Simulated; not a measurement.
# CH2I2: geometry relaxation

- system: CH2I2
- method: RKS r2SCAN-D4/def2-TZVPP

Figures and captions count atoms from 1; the log counts them from 0 in places.

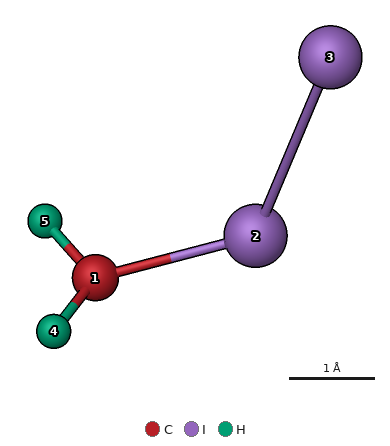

**Figure 1.** The structure as given in the input (ball-and-stick view, seen at a tilt; atoms are numbered from 1 in the order of the input). Bond lengths as drawn: C–H 1.10 Å, C–I 1.99 Å and I–I 3.00 Å.

### Input file
```yaml
crystal:
  periodic: [false, false, false]
  atoms:
    - { symbol: C, position_ang: [-2.85253446, -0.24170218, -0.09094231] }
    - { symbol: I, position_ang: [-1.0649873, 0.5115374, -0.53333207] }
    - { symbol: I, position_ang: [1.52692121, -0.51172293, 0.58045791] }
    - { symbol: H, position_ang: [-3.1435442, -1.18237028, -0.58326088] }
    - { symbol: H, position_ang: [-3.29250525, 0.030928, 0.88066735] }
basis:
  gaussian: { orbitals: def2-TZVPP }
hamiltonian:
  xc: r2scan
  dispersion: d4
relax:
  f_tol: 0.002
  max_steps: 150
```

Hardware: 4 threads of Intel Xeon @ 2.90GHz (Ice Lake), 192 GiB of memory available, shared host.

Launch command:
```bash
dft run input.yaml --threads 4 --pin off --max-ram 10240MiB --backend cpu --events-out ev --progress --plain --runs-dir out
```

### What the program printed
```
The last accepted step is kept in [file] (removed where the run ends without a failure and the disk answers)
Engine: dft, x86_64-unknown-linux-gnu
Functional definition: r2SCAN
  parameter k0 = 0.174
  parameter k1 = 0.065
  parameter a1 = 4.9479
  exchange = r2scan_x(k0 = k0, k1 = k1, a1 = a1)
  correlation = r2scan_c
1032 factors; their error is unknown
mean field evaluation 1: about -17264.3375 eV, gradient 6.6e1 eV
mean field evaluation 2: about -17225.6539 eV, gradient 1.2e2 eV
mean field evaluation 4: about -17274.4388 eV, gradient 2.0e1 eV
mean field evaluation 8: about -17275.9583 eV, gradient 3.5e-1 eV
mean field evaluation 16: about -17275.9396 eV, gradient 1.1e-3 eV
mean field -17275.93964023 eV, -634.8790717261 hartree, gradient 8.7e-5 eV, S^2 0.000000; 0 other end points of the search recorded, 0 dependent functions left out
the calculation of the forces begins
reference -17275.93965020 eV, -634.8790720925 hartree; 29, 29 occupied and 130, 130 virtual orbitals, 1032 factors
relax step   1: F+E_penalty+E_count = -17275.96613429 eV  Δ(F+E_penalty+E_count) = +0.000e0 eV  max|allowed force component| = 5.576e-1 eV/Å  Δτ_max = 0.0000 Å  (33 SCF iters, accepted)
these checks for a lower state are left out or cut short: starts, cluster_reference, orbital_swaps, neighbouring_geometries, increment
1032 factors; their error is unknown
mean field -17275.94991874 eV, -634.8794494543 hartree, gradient 1.5e-5 eV, S^2 0.000000; 0 other end points of the search recorded, 0 dependent functions left out
the calculation of the forces begins
reference -17275.94992868 eV, -634.8794498195 hartree; 29, 29 occupied and 130, 130 virtual orbitals, 1032 factors
relax step   2: F+E_penalty+E_count = -17275.97671049 eV  Δ(F+E_penalty+E_count) = -1.058e-2 eV  max|allowed force component| = 4.247e-1 eV/Å  Δτ_max = 0.0811 Å  (35 SCF iters, accepted)
these checks for a lower state are left out or cut short: starts, cluster_reference, orbital_swaps, neighbouring_geometries, increment
1032 factors; their error is unknown
mean field evaluation 32: about -17275.9616 eV, gradient 6.7e-3 eV
mean field -17275.96162667 eV, -634.8798797127 hartree, gradient 1.3e-5 eV, S^2 0.000000; 0 other end points of the search recorded, 0 dependent functions left out
the calculation of the forces begins
reference -17275.96163660 eV, -634.8798800775 hartree; 29, 29 occupied and 130, 130 virtual orbitals, 1032 factors
relax step   3: F+E_penalty+E_count = -17275.98844921 eV  Δ(F+E_penalty+E_count) = -1.174e-2 eV  max|allowed force component| = 2.741e-1 eV/Å  Δτ_max = 0.0298 Å  (36 SCF iters, accepted)
these checks for a lower state are left out or cut short: starts, cluster_reference, orbital_swaps, neighbouring_geometries, increment
1032 factors; their error is unknown
mean field -17275.96534190 eV, -634.8800162450 hartree, gradient 1.4e-5 eV, S^2 0.000000; 0 other end points of the search recorded, 0 dependent functions left out
the calculation of the forces begins
reference -17275.96535181 eV, -634.8800166093 hartree; 29, 29 occupied and 130, 130 virtual orbitals, 1032 factors
relax step   4: F+E_penalty+E_count = -17275.99220778 eV  Δ(F+E_penalty+E_count) = -3.759e-3 eV  max|allowed force component| = 1.077e-1 eV/Å  Δτ_max = 0.0176 Å  (36 SCF iters, accepted)
these checks for a lower state are left out or cut short: starts, cluster_reference, orbital_swaps, neighbouring_geometries, increment
1032 factors; their error is unknown
mean field -17275.96590047 eV, -634.8800367721 hartree, gradient 1.3e-5 eV, S^2 0.000000; 0 other end points of the search recorded, 0 dependent functions left out
the calculation of the forces begins
reference -17275.96591039 eV, -634.8800371364 hartree; 29, 29 occupied and 130, 130 virtual orbitals, 1032 factors
relax step   5: F+E_penalty+E_count = -17275.99277798 eV  Δ(F+E_penalty+E_count) = -5.702e-4 eV  max|allowed force component| = 2.157e-2 eV/Å  Δτ_max = 0.0033 Å  (38 SCF iters, accepted)
these checks for a lower state are left out or cut short: starts, cluster_reference, orbital_swaps, neighbouring_geometries, increment
1032 factors; their error is unknown
mean field -17275.96460438 eV, -634.8799891415 hartree, gradient 1.3e-5 eV, S^2 0.000000; 0 other end points of the search recorded, 0 dependent functions left out
the calculation of the forces begins
reference -17275.96461429 eV, -634.8799895057 hartree; 29, 29 occupied and 130, 130 virtual orbitals, 1032 factors
relax step   6: F+E_penalty+E_count = -17275.99150002 eV  Δ(F+E_penalty+E_count) = +1.278e-3 eV  max|allowed force component| = 9.814e-2 eV/Å  Δτ_max = 0.0200 Å  (36 SCF iters, rejected (line search))
these checks for a lower state are left out or cut short: starts, cluster_reference, orbital_swaps, neighbouring_geometries, increment
1032 factors; their error is unknown
mean field -17275.96596302 eV, -634.8800390705 hartree, gradient 1.3e-5 eV, S^2 0.000000; 0 other end points of the search recorded, 0 dependent functions left out
the calculation of the forces begins
reference -17275.96597293 eV, -634.8800394348 hartree; 29, 29 occupied and 130, 130 virtual orbitals, 1032 factors
relax step   7: F+E_penalty+E_count = -17275.99284647 eV  Δ(F+E_penalty+E_count) = -6.848e-5 eV  max|allowed force component| = 1.013e-2 eV/Å  Δτ_max = 0.0027 Å  (38 SCF iters, accepted)
these checks for a lower state are left out or cut short: starts, cluster_reference, orbital_swaps, neighbouring_geometries, increment
1032 factors; their error is unknown
mean field evaluation 64: about -17275.9854 eV, gradient 1.3e-4 eV
mean field -17275.96596612 eV, -634.8800391846 hartree, gradient 1.3e-5 eV, S^2 0.000000; 0 other end points of the search recorded, 0 dependent functions left out
the calculation of the forces begins
reference -17275.96597603 eV, -634.8800395489 hartree; 29, 29 occupied and 130, 130 virtual orbitals, 1032 factors
relax step   8: F+E_penalty+E_count = -17275.99284985 eV  Δ(F+E_penalty+E_count) = -3.383e-6 eV  max|allowed force component| = 1.381e-3 eV/Å  Δτ_max = 0.0010 Å  (39 SCF iters, accepted)
1032 factors; their error is unknown
mean field evaluation 96: about -17275.9660 eV, gradient 4.4e-5 eV
```

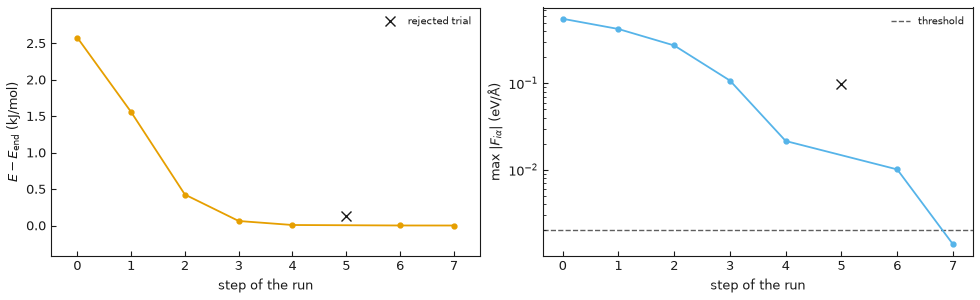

**Figure 2.** Progress of the relaxation, step by step (the first geometry is step 0 here and step 1 in the log).

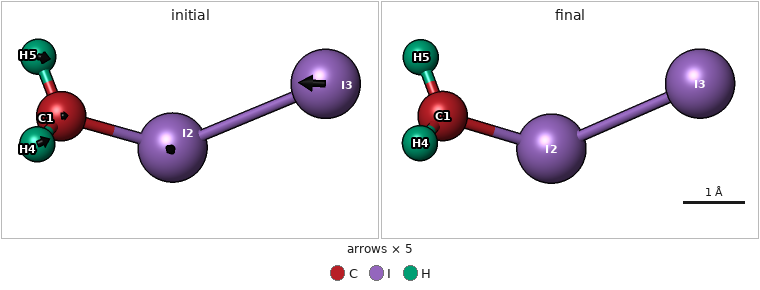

**Figure 3.** Before (left) and after (right) the relaxation, at one scale (ball-and-stick view, seen at a tilt). The black arrows give the displacements, magnified 5 times. The atom that moves furthest after the best rigid fit is I3 (0.093 Å). Largest moves by element: I 0.093 Å, H 0.048 Å, C 0.025 Å. Among the contacts that change: I2–I3 3.001 → 2.959 Å, C1–I2 1.990 → 1.962 Å, C1–H4 1.101 → 1.081 Å. Among the angles that change: C1–I2–I3 124.4° → 121.6°. The energy falls by 2.58 kJ/mol in 7 geometry steps. The largest force component goes from 0.56 to 0.0014 eV/Å. The line search rejected the trial step at point 5 (counted from 0) and went back. (Atoms are counted from 1 in the order of the input.)

```
mean field -17275.96596612 eV, -634.8800391846 hartree, gradient 1.3e-5 eV, S^2 0.000000; 1 other end points of the search recorded, 0 dependent functions left out
the calculation of the forces begins
reference -17275.96597603 eV, -634.8800395489 hartree; 29, 29 occupied and 130, 130 virtual orbitals, 1032 factors
Total energy: -17275.99285976 eV, -634.8810275077 hartree
Atom 0 at    -2.827411    -0.242735    -0.087549 Å, force    -0.001381    -0.000052     0.001041 eV/Å
Atom 1 at    -1.085546     0.532214    -0.551592 Å, force     0.000985    -0.000053    -0.001109 eV/Å
Atom 2 at     1.435200    -0.525335     0.581529 Å, force     0.000489     0.000314     0.000592 eV/Å
Atom 3 at    -3.100565    -1.174656    -0.562464 Å, force    -0.000626     0.000082    -0.000905 eV/Å
Atom 4 at    -3.248328     0.017182     0.873666 Å, force     0.000534    -0.000291     0.000381 eV/Å
Dipole moment:    -0.719107     0.150152    -0.197696 e Å
```

### Trajectory as extended XYZ (Å, eV, eV/Å), 8 frames, from step=1 to step=8
```
5
Properties=species:S:1:pos:R:3:forces:R:3 step=1 energy=-17275.96613
C    -2.8525   -0.2417   -0.0909    0.0341  -0.1457   0.1239
I    -1.0650    0.5115   -0.5333   -0.3508  -0.2538   0.1755
I     1.5269   -0.5117    0.5805   -0.1661   0.0461  -0.0556
H    -3.1435   -1.1824   -0.5833    0.1973   0.5374   0.3139
H    -3.2925    0.0309    0.8807    0.2855  -0.1840  -0.5576
5
Properties=species:S:1:pos:R:3:forces:R:3 step=2 energy=-17275.97671
C    -2.8607   -0.2131   -0.1154   -0.0406  -0.4247   0.3444
I    -1.0946    0.5262   -0.5479    0.2916   0.1195  -0.0695
I     1.4479   -0.5288    0.5860   -0.1284   0.0395  -0.0456
H    -3.0859   -1.1855   -0.5539   -0.0791   0.2784   0.0595
H    -3.2333    0.0079    0.8848   -0.0434  -0.0127  -0.2888
5
Properties=species:S:1:pos:R:3:forces:R:3 step=3 energy=-17275.98845
C    -2.8406   -0.2290   -0.1002   -0.1168  -0.2577   0.1988
I    -1.0786    0.5225   -0.5433   -0.0066   0.0327  -0.0279
I     1.4475   -0.5208    0.5794   -0.0082  -0.0068   0.0049
H    -3.1037   -1.1810   -0.5622    0.0469   0.2711   0.0983
H    -3.2512    0.0149    0.8798    0.0847  -0.0393  -0.2741
5
Properties=species:S:1:pos:R:3:forces:R:3 step=4 energy=-17275.99221
C    -2.8310   -0.2399   -0.0903    0.1077   0.0543  -0.0340
I    -1.0807    0.5309   -0.5508   -0.1028  -0.0404   0.0234
I     1.4387   -0.5238    0.5813    0.0060  -0.0025   0.0024
H    -3.1040   -1.1730   -0.5583    0.0016  -0.0624  -0.0640
H    -3.2497    0.0124    0.8717   -0.0125   0.0510   0.0722
5
Properties=species:S:1:pos:R:3:forces:R:3 step=5 energy=-17275.99278
C    -2.8283   -0.2410   -0.0891    0.0034  -0.0084   0.0074
I    -1.0837    0.5315   -0.5513   -0.0216  -0.0073   0.0037
I     1.4366   -0.5246    0.5816    0.0022  -0.0009   0.0011
H    -3.1023   -1.1743   -0.5609    0.0090  -0.0008  -0.0173
H    -3.2489    0.0151    0.8733    0.0070   0.0175   0.0050
5
Properties=species:S:1:pos:R:3:forces:R:3 step=6 energy=-17275.99150 accepted=F
C    -2.8174   -0.2533   -0.0777   -0.0112   0.0981  -0.0847
I    -1.0853    0.5320   -0.5532   -0.0280  -0.0182   0.0149
I     1.4356   -0.5233    0.5815    0.0184  -0.0069   0.0062
H    -3.1072   -1.1698   -0.5678    0.0150  -0.0682  -0.0046
H    -3.2523    0.0211    0.8708    0.0058  -0.0048   0.0683
5
Properties=species:S:1:pos:R:3:forces:R:3 step=7 energy=-17275.99285
C    -2.8278   -0.2429   -0.0875    0.0101   0.0054  -0.0038
I    -1.0854    0.5316   -0.5519   -0.0067  -0.0007   0.0003
I     1.4351   -0.5249    0.5818    0.0020  -0.0010   0.0008
H    -3.1010   -1.1744   -0.5632   -0.0027  -0.0007   0.0030
H    -3.2475    0.0172    0.8742   -0.0027  -0.0030  -0.0003
5
Properties=species:S:1:pos:R:3:forces:R:3 step=8 energy=-17275.99285
C    -2.8274   -0.2427   -0.0875   -0.0014  -0.0001   0.0010
I    -1.0855    0.5322   -0.5516    0.0010  -0.0001  -0.0011
I     1.4352   -0.5253    0.5815    0.0005   0.0003   0.0006
H    -3.1006   -1.1747   -0.5625   -0.0006   0.0001  -0.0009
H    -3.2483    0.0172    0.8737    0.0005  -0.0003   0.0004
```

### Key numbers

```json
{"quantity": "outcome", "value": "converged"}
{"quantity": "total energy", "value": "−17275.9929 eV"}
{"quantity": "mean-field energy", "value": "−17275.9660 eV"}
{"quantity": "SCF solution under orbital rotations", "value": "stable"}
{"quantity": "largest force (length of the vector) at the end", "value": "0.002 eV/Å"}
{"quantity": "wall time", "value": "21 s (CPU time 72 s)"}
{"quantity": "peak memory", "value": "0.33 GiB"}
```
